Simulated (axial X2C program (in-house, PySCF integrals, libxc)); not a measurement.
**AtTc⁺: relativistic diatomic calculation**

AtTc⁺, single determinant with Ω = 5/2. The distance is the PBE0 minimum at charge 1. Computed at this level: expectation values, HF and Kohn-Sham, two-component X2C with atomic mean-field Coulomb and Gaunt terms, At dyall-cv3z, Tc dyall-cv3z (cores contracted) (axial X2C program (in-house, PySCF integrals, libxc)).

## Output
```
two-component X2C + atomic mean field  PBE0
basis functions 298  fitting functions 1490  grid points 5801
iter        total energy     max residual
   1     -27167.837765210     2.03e-05
   2     -27167.837765210     8.87e-07
converged
one-electron -38551.46531192  Coulomb 11224.71788215  exact exchange -135.51255162  xc functional -414.84193109  nuclear repulsion 734.29867347  atomic mean-field constant -25.03452620
```

## Expectation values by level of theory

| quantity | PBE0 | HF | TPSSh | PBE | B3LYP |
| --- | --- | --- | --- | --- | --- |
| effective field for an electron dipole moment (GV/cm) | −1.07 | 8.71 | −3.99 | −6.54 | −2.96 |
| field gradient at the first nucleus (a.u.) | 10.3 | 14.2 | 9.68 | 9.58 | 9.29 |
| field gradient at the second nucleus (a.u.) | −1.17 | −0.908 | −1.20 | −1.18 | −1.20 |
| A∥/gI, first nucleus (MHz) | 13.1 | 167 | −34.2 | −55.6 | 22.4 |
| A∥/gI, second nucleus (MHz) | 204 | 180 | 196 | 287 | 218 |

Each column comes from one determinant, in a basis with contracted cores. The levels disagree widely: the effective field runs from −6.54 to 8.71 GV/cm and A∥/gI at the first nucleus runs from −55.6 to 167 MHz. They may not all have settled in the same state, and these values aren't reliable properties of the molecule.

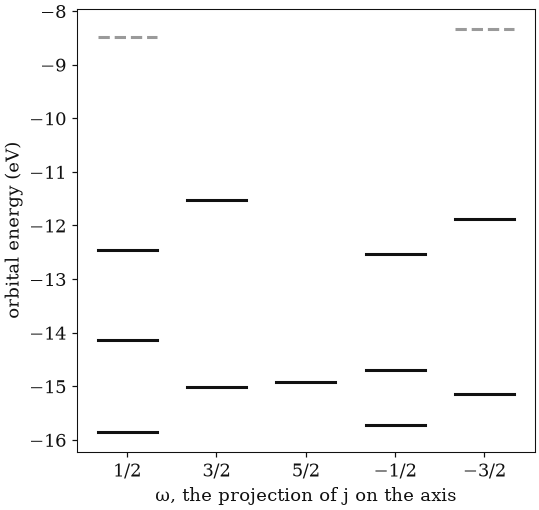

**Figure 1.** Orbital energies (PBE0) near the frontier at 2.63 Å, filled (solid) and empty (dashed). The highest filled spinor (3/2; 81 % At p, 9 % Tc d) lies at −11.52 eV, the lowest empty one (1/2; 67 % Tc d, 16 % Tc s) at −8.48 eV.

## Input file
```
{"zs": [85, 43], "q": 1, "bas": ["dyall-cv3z", "dyall-cv3z"], "r0": 2.75, "levels": ["PBE0", "HF", "TPSSh", "PBE", "B3LYP"], "nst": 2}
```

The line is the task of a batch: nuclear charges, charge, bases, the levels to run, a first guess of the distance and further settings. This report covers the levels named above. The log is that of the reference distance, started from orbitals converged before.

Launched within a batch (the task file carries these settings):
```bash
python <driver script> task.json out
```

## Key numbers

- outcome: converged; the levels of theory disagree widely
- hardware: 1 thread of Intel Xeon (Sapphire Rapids), 64 GiB of memory available, shared host
- wall time: 22 s
- peak memory: 0.78 GiB
